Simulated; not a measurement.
# SiC/TaC: a contact from a semiconductor to a metal, part 4 of 5

Aim: where the metal's Fermi level sits in the semiconductor's gap in SiC/TaC, and what the stack passes. The semiconductor is SiC zinc blende(111), undoped, with its far face capped by hydrogen, and the metal is TaC rock salt(111), in direct contact. After relaxation the nearest pair at the metal is Ta–Si at 3.00 Å, at a slant. The common net has a side of 3.097 Å, which strains the semiconductor by +0.0 % and the metal by -2.2 %, against typed lattice constants near PBE's. The first steps treat the bulk crystals alone.

PBE DFT, plane waves, PAW files (the session's first sound run).

So far. Step 4 (Relaxation): The largest force component on a free atom ends at 0.011 eV/Å. At one or more of this run's solves the program warned of density in the dipole ramp over its bound, where dipole, forces and levels can be off. Step 5 (The contact's transmission, atomic planes in the …): The semiconductor's channels close between -0.80 and +0.65 eV. In the worse lead the potential repeats within 13 meV, which the program lets pass.

## Step 6: The contact's transmission, atomic planes in the barrier 10, gap between the electrodes 15.12 Å

Level of this step: PBE DFT, plane waves, PAW files; ballistic transmission by layer matching between semi-infinite leads.

System of this step: SiC/TaC. The cell holds 38 atoms: 18 C, 12 Si, 7 Ta and 1 H. Its edges and angles: a = 3.097 Å, b = 3.097 Å, c = 61.699 Å, α = 90.0°, β = 90.0°, γ = 120.0°. Regions: left electrode, 14 atoms (7 C and 7 Si); barrier, 10 atoms (5 C and 5 Si); right electrode, 13 atoms (7 Ta and 6 C). Vacuum lies along c.

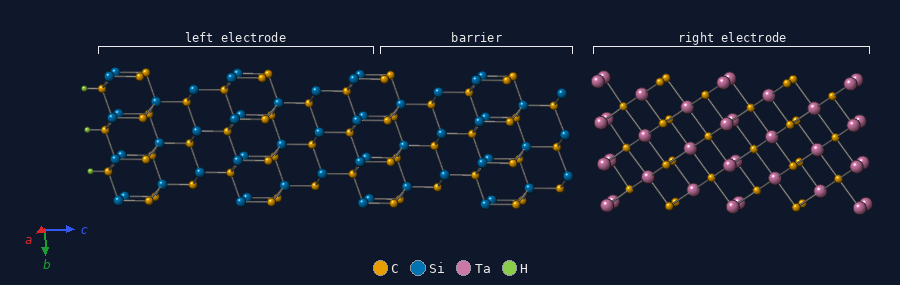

The cell of this step (carbon orange, silicon blue, tantalum pink, hydrogen green). Bonds to atoms that aren't drawn are left out. 1×3×1 cells are drawn. Some periodic images of atoms are drawn too.

More semiconductor under the metal, by copies of a relaxed pair of planes.

Contents of input.yaml:

```yaml
crystal:
  lattice:
    - [3.097, 0.0, 0.0]
    - [-1.5485, 2.6820806755, 0.0]
    - [0.0, 0.0, 61.6987357529]
  atoms:
    - { symbol: C, position: [0.66666667, 0.33333333, 0.131283079] }
    - { symbol: Si, position: [0.0, 0.0, 0.1415281728] }
    - { symbol: C, position: [0.0, 0.0, 0.1722672645] }
    - { symbol: Si, position: [0.33333333, 0.66666667, 0.1825123583] }
    - { symbol: C, position: [0.33333333, 0.66666667, 0.21325145] }
    - { symbol: Si, position: [0.66666667, 0.33333333, 0.2234965438] }
    - { symbol: C, position: [0.66666667, 0.33333333, 0.2542356355] }
    - { symbol: Si, position: [0.0, 0.0, 0.2644807293] }
    - { symbol: C, position: [0.0, 0.0, 0.295219821] }
    - { symbol: Si, position: [0.33333333, 0.66666667, 0.3054649148] }
    - { symbol: C, position: [0.33333333, 0.66666667, 0.3362040065] }
    - { symbol: Si, position: [0.66666667, 0.33333333, 0.3464491003] }
    - { symbol: C, position: [0.66666667, 0.33333333, 0.3771785546] }
    - { symbol: Si, position: [0.0, 0.0, 0.3874269295] }
    - { symbol: C, position: [0.0, 0.0, 0.4181667593] }
    - { symbol: Si, position: [0.33333333, 0.66666667, 0.4284087514] }
    - { symbol: C, position: [0.33333333, 0.66666667, 0.4591641569] }
    - { symbol: Si, position: [0.66666667, 0.33333333, 0.4693632493] }
    - { symbol: C, position: [0.66666667, 0.33333333, 0.5001776328] }
    - { symbol: Si, position: [0.0, 0.0, 0.5103767252] }
    - { symbol: C, position: [0.0, 0.0, 0.5411911087] }
    - { symbol: Si, position: [0.33333333, 0.66666667, 0.5513902011] }
    - { symbol: C, position: [0.33333333, 0.66666667, 0.5822045846] }
    - { symbol: Si, position: [0.66666667, 0.33333333, 0.593512825] }
    - { symbol: Ta, position: [0.0, 0.0, 0.6325594236] }
    - { symbol: C, position: [0.33333333, 0.66666667, 0.6521369919] }
    - { symbol: Ta, position: [0.66666667, 0.33333333, 0.6738376211] }
    - { symbol: C, position: [0.0, 0.0, 0.6951084077] }
    - { symbol: Ta, position: [0.33333333, 0.66666667, 0.7163791944] }
    - { symbol: C, position: [0.66666667, 0.33333333, 0.737649981] }
    - { symbol: Ta, position: [0.0, 0.0, 0.7589207676] }
    - { symbol: C, position: [0.33333333, 0.66666667, 0.7801915542] }
    - { symbol: Ta, position: [0.66666667, 0.33333333, 0.8014623408] }
    - { symbol: C, position: [0.0, 0.0, 0.8227331274] }
    - { symbol: Ta, position: [0.33333333, 0.66666667, 0.8440039141] }
    - { symbol: C, position: [0.66666667, 0.33333333, 0.8652747007] }
    - { symbol: Ta, position: [0.0, 0.0, 0.8865454873] }
    - { symbol: H, position: [0.66666667, 0.33333333, 0.1134545127] }
kpoints:
  mp_grid: { grid: [12, 12, 1] }
scf:
  occupations: { method: fermi_dirac, width: 0.1 }
  max_iter: 150
hamiltonian:
  xc: pbe
efield:
  axis: 3
  dipole_correction: true
output:
  transmission:
    kmesh: [18, 18]
    e_range: [-2.5, 2.5]
    de: 0.05
    leads: [[5, 7], [30, 32]]
  dos: { projected: true, e_range: [-6, 5], de: 0.05 }
  write_potential: true
  write_density: true
  volumetric_format: npy
```

The run is started by

```
$ dft run input.yaml --threads 4 --pin off --max-ram 10240MiB --backend cpu --events-out ev --progress --plain --runs-dir out
```

Numbers of over 12 decimals in the logs are rounded to 6 here.

The program printed:

```text
[...]
Crystal: 38 atoms, lattice volume = 512.495 Å³
Basis set: ecut = 420 eV, 9975 PW (Γ)
Bands: 144, of which v1, the nominal top of the filled ones, is band 106 counted from 1 (105 counted from 0)
Symmetry: 6 space group operations
[...]
k-points: 19 of 144 (time reversal used)
[...]
SCF iter   1: F=—  HF=-81698.601876 eV  |F-HF|=—  |Δ(HF+E_count)|=         —  Δρ=4.54e-3  dr2=5.75e0  ethr=1.77e-3  p=-0.094 e·Å  D=-3.33e-2 V/Å  ΔV_dip=2.05 eV  dr2_dipole=1.62e0  V_vac-E_F(+/−)=5.08/3.06 eV  ⟨swp⟩=9.7  Hψ=15212  notcnv=0  defer=188
[...]
SCF iter  16: F=-81698.523906 eV  HF=-81698.523906 eV  |F-HF|=4.96e-8  |Δ(HF+E_count)|=   1.18e-8  Δρ=2.31e-6  dr2=6.73e-8  ethr=4.72e-11  p=-0.066 e·Å  D=-2.32e-2 V/Å  ΔV_dip=1.43 eV  dr2_dipole=4.74e-9  V_vac-E_F(+/−)=4.79/3.40 eV  ⟨swp⟩=20.7  Hψ=11983  notcnv=0
[...]
SCF 1 converged in 16 iterations: F = -81698.523906 eV  dr2 = 6.73e-8
[...]
transmission: 186 of 1850 steps passed
transmission: 370 of 1850 steps passed
[...]
transmission: 1850 of 1850 steps passed
[...]
SCF converged after 16 iterations
Free energy (F): -81698.523906 eV
[...]
Internal energy: -81698.320344 eV  (E = F + TS)
E sigma→0 (E₀):  -81698.422125 eV
Entropy (-TS):   -0.203563 eV (-5.357 meV/atom)
Fermi energy:    9.990499 eV
Dipole field:    D = -0.023119 V/Å  (p = -0.065479 e·Å, saw-weighted, corrected)
Work function:   Φ+ = 4.7909 eV (in doubt: plateau slope 3.0e-1 eV/Å)   Φ− = 3.4056 eV
[...]
--- Band table (eV; the first three rows and the last of 19) ---
  k-point 0: bands = [... 102 lower, 9.2365, 9.3235, 9.3664, 9.6358, 9.6358, 9.9175, 10.1303, 10.1303, ... 34 higher]
  k-point 1: bands = [... 102 lower, 9.1664, 9.2157, 9.2786, 9.4593, 9.7156, 9.8685, 10.2298, 10.3648, ... 34 higher]
  k-point 2: bands = [... 102 lower, 8.9057, 8.9633, 9.3144, 9.7053, 9.7487, 10.1456, 10.1611, 10.6586, ... 34 higher]
  k-point 18: bands = [... 102 lower, 9.3427, 9.6307, 10.8214, 10.8746, 10.9156, 11.0096, 11.1990, 11.3226, ... 34 higher]
--- Transmission ---
  basis      : 73 plane waves across, 50 finite elements along
  points     : 37, standing for a mesh of 18 x 18
[...]
channels       : 0.000000e0 a spin
[...]
slowest decay  : 0.1883 /Å at (0.5000, 0.0000)
[...]
channels       : 1.203704e0 a spin
[...]
slowest decay  : 0.3050 /Å at (0.3333, 0.3333)
  junction   : crystal 0 to crystal 1, 22.01 to 46.70 Å
    transmission   : 0.000000e0 a spin
[...]
```

Wall time 3.2 min (4 threads of Arm Neoverse V1, shared host); peak memory 2.7 GiB.

Numbers from this step:

- free energy: -81698.5239 eV
- Fermi energy: 9.990 eV
- potential step in the lower lead: 3.8 meV
- potential step in the upper lead: 13.2 meV

One spin. Transmission, zone mean against energy, zero at the Fermi level:

```tsv
energy (eV)	transmission, zone mean
-2.5000	0.0524
-2.2500	0.0366
-2.0000	0.0505
-1.7500	0.0870
-1.5000	0.194
-1.2500	0.182
-1.0000	0.0293
-0.7500	0
-0.5000	0
-0.2500	0
0.0000	0
0.2500	0
0.5000	0
0.7500	0.00134
1.0000	0.00273
1.2500	0.00576
1.5000	0.00878
1.7500	0.0329
2.0000	0.0654
2.2500	0.0933
2.5000	0.133
```

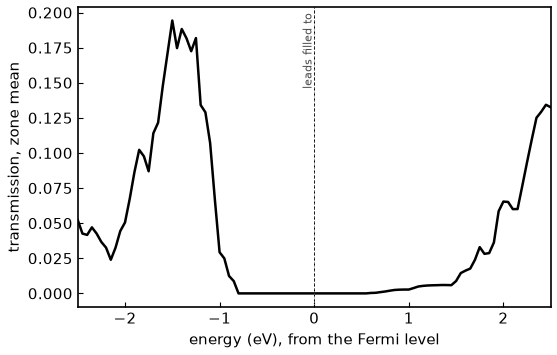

Transmission, zone mean against energy.

One spin. Open channels, zone mean against energy, zero at the Fermi level:

```tsv
energy (eV)	lower lead	upper lead
-2.500	1.58	0.481
-2.000	1.30	0.333
-1.500	0.620	0.627
-1.000	0.157	0.861
-0.500	0	1.06
0.000	0	1.20
0.500	0	1.43
1.000	0.0648	1.65
1.500	0.213	1.67
2.000	0.343	2.10
2.500	0.528	2.18
```

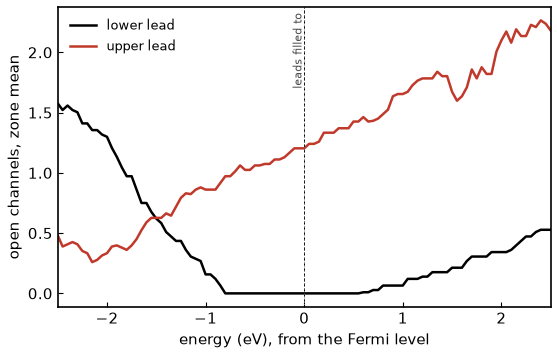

Open channels, zone mean, plotted against energy.

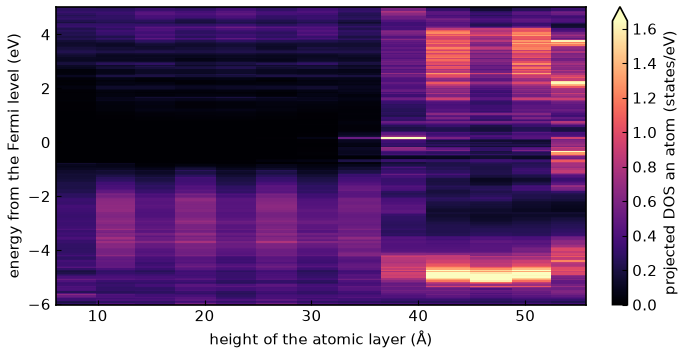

Projected DOS an atom over height of the atomic layer and energy from the Fermi level. Layers: H C Si C Si C Si C Si C Si C Si C Si C Si C Si C Si C Si C Si Ta C Ta C Ta C Ta C Ta C Ta C Ta; projections on atoms miss part of the total, and the computed bands can run out at the top of the range; a column is the mean of 3 neighbouring layers, the last of those left over.

The semiconductor's channels close between -0.85 and +0.60 eV. In the worse lead the potential repeats within 13 meV, which the program lets pass. At one or more of this run's solves the program warned of density in the dipole ramp over its bound, where dipole, forces and levels can be off.

(Continued in part 5 of 5.)

[Logs are printed without paths, hosts, clocks, repeated set-up lines and the standing remarks that a program may print on its own settings, such as how far it seeks lower states.]

[Hosts, paths, dates, database ids (printed as entryN), source tags and the programs' standing remarks are cut or masked in the printed files.]
